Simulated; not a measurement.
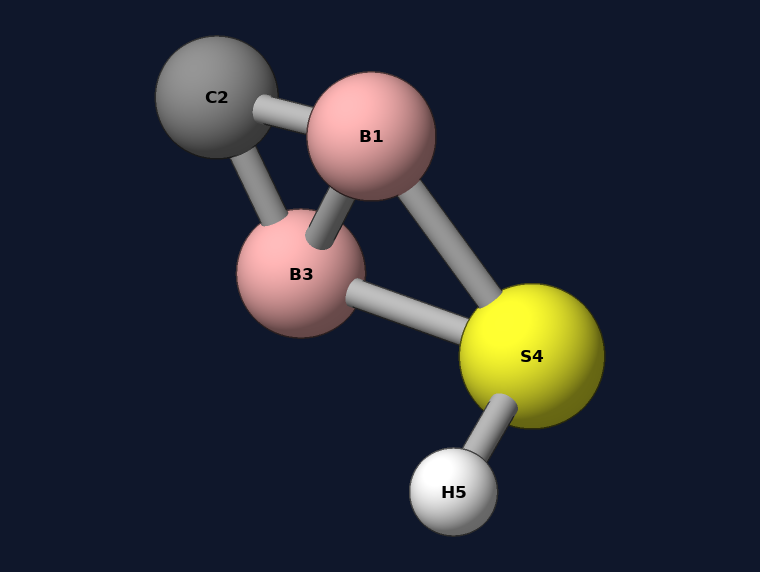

The questions are on Mulliken charges. The species has charge +1 and is a spin singlet. The geometry was computed by an optimisation with PBE0-D4/def2-TZVP. No frequency run is at hand to confirm it as a minimum. Level of theory: RKS PBE0-D4/def2-TZVP.

List the Mulliken charges.

```
atom  value (e)
  B1       0.09
  C2       0.33
  B3       0.09
  S4       0.23
  H5       0.26
```

Mulliken values depend strongly on the basis set and can even reverse the polarity of a bond.

The PBE0-D4/def2-TZVP run behind this (5 atoms in its input) took 11 s on 2 threads of Arm Neoverse V2. The host was shared with other jobs. The program was a development build.
